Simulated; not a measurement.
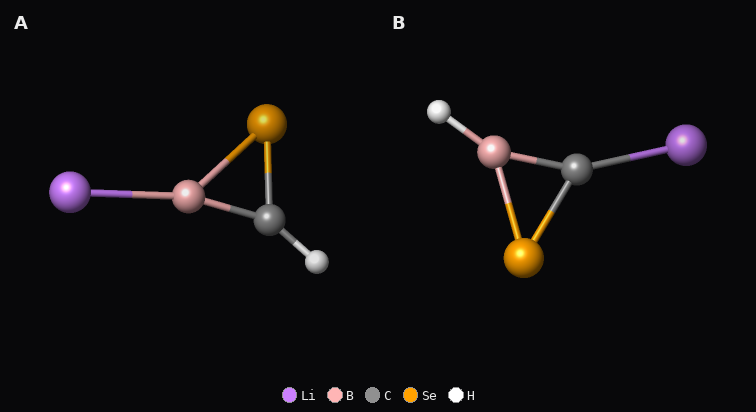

2 stationary structures of one formula. The species has charge +1 and is a spin singlet. Geometries: PBE-D4/def2-SVP. Electronic energies: PBE-D4/def2-SVP, without zero-point energy. No frequency run is at hand to confirm each as a minimum.

### Which is lowest in energy, and by how much?

B is lowest (Cs); A lies 55.8 kJ/mol above it (Cs).

Of two timed runs behind this (inputs of 5 atoms), the shorter needed 13 s of wall time and the longer 32 s, on 2 threads of Arm Neoverse V1. The hosts were shared, so the times are rough. The program was a development build.
